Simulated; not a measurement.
# C2H4BN: comparison of dispersion corrections from a Python script

Aim: a comparison of dispersion corrections, for C2H4BN, run from a script.

Program: an electronic-structure code, driven from Python. The levels of theory stand in the script. These are calculated values, not measurements.

## (1) The system

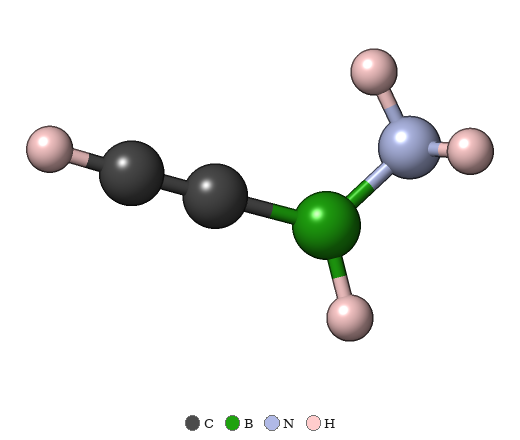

The structure that the script starts from, seen from a chosen angle (carbon dark grey, boron green, nitrogen light blue, hydrogen pink).

The script holds or builds the structure itself.

## (2) The code

The input, disp_c2h4bn.py:

```python
"""Size of D3 and D4 in C2H4BN."""

import dft

BASIS = "def2-SVP"

geometry_ang = [
    ("C", (-0.2963, 1.8373, -0.9315)),
    ("C", (-0.055, 0.9662, -0.2143)),
    ("B", (0.2898, -0.1943, 0.7029)),
    ("N", (-0.1482, -1.5866, 0.4675)),
    ("H", (-0.6004, 2.6768, -1.6018)),
    ("H", (1.0281, 0.0198, 1.6414)),
    ("H", (0.627, -2.2123, 0.2918)),
    ("H", (-0.7529, -1.5639, -0.4118)),
]
geometry = dft.Crystal.molecule()
for symbol, xyz in geometry_ang:
    geometry = geometry.atom(symbol, xyz)

setup = geometry.calculation().basis(gaussian=BASIS)
for name in ["pbe0", "b3lyp"]:
    for correction in ("d3bj", "d4"):
        data = setup.functional(name, dispersion=correction).run(threads=1, pin="off").report
        print(f"{name:8s} {correction:5s} total {data['free_energy_ev']:.5f} eV, of which dispersion {1000 * data['dispersion']['energy']['ev']:.2f} meV")
```

## (3) The calls as engine input

The engine receives this input (first run):

```yaml
crystal:
  periodic: [false, false, false]
  atoms:
    - { symbol: C, position_ang: [-0.2963, 1.8373, -0.9315] }
    - { symbol: C, position_ang: [-0.055, 0.9662, -0.2143] }
    - { symbol: B, position_ang: [0.2898, -0.1943, 0.7029] }
    - { symbol: "N", position_ang: [-0.1482, -1.5866, 0.4675] }
    - { symbol: H, position_ang: [-0.6004, 2.6768, -1.6018] }
    - { symbol: H, position_ang: [1.0281, 0.0198, 1.6414] }
    - { symbol: H, position_ang: [0.627, -2.2123, 0.2918] }
    - { symbol: H, position_ang: [-0.7529, -1.5639, -0.4118] }
basis:
  gaussian:
    orbitals: def2-SVP
hamiltonian:
  xc: pbe0
  dispersion: d3bj
```

## (4) The run

Command:

```console
$ python disp_c2h4bn.py
```

The program printed:

```text
pbe0     d3bj  total -4295.48830 eV, of which dispersion -105.19 meV
pbe0     d4    total -4295.47752 eV, of which dispersion -94.40 meV
b3lyp    d3bj  total -4301.23565 eV, of which dispersion -212.55 meV
b3lyp    d4    total -4301.20454 eV, of which dispersion -181.43 meV
```

Run time: 5.5 s. Hardware: 1 thread of Arm Neoverse V2, shared host; peak memory 0.19 GiB.

## (5) Inputs of later runs

The engine's inputs for the other runs:

Run 2, against run 1:

```diff
@@ -17 +17 @@
-  dispersion: d3bj
+  dispersion: d4
```

Run 3, against run 1:

```diff
@@ -16 +16 @@
-  xc: pbe0
+  xc: b3lyp
```

Run 4, against run 1:

```diff
@@ -16,2 +16,2 @@
-  xc: pbe0
-  dispersion: d3bj
+  xc: b3lyp
+  dispersion: d4
```

## (6) The runs side by side

One row for each of the 4 runs:

```tsv
run	functional	dispersion	energy (eV)	SCF cycles	CPU time (s)
1	pbe0	d3bj	-4295.4883	15	1.2
2	pbe0	d4	-4295.4775	15	1.2
3	b3lyp	d3bj	-4301.2357	15	1.4
4	b3lyp	d4	-4301.2045	15	1.4
```

Totals under unlike functionals or potentials can't be compared directly.

## (7) Summary of results

```
         quantity                 value
dispersion energy  -212.55 to -94.4 meV
    runs compared                     4
```

The dispersion term depends on the functional it is damped for, so it isn't a property of the molecule alone. All 4 runs converged. Caveats:
- The geometry is a force-field or estimated start, not a minimum of this method, and the basis set is short of its limit. D4 holds the three-body term, and d3bj doesn't.
- b3lyp holds the VWN-RPA fit, as in Gaussian; the form of ORCA and Turbomole is b3lyp5.
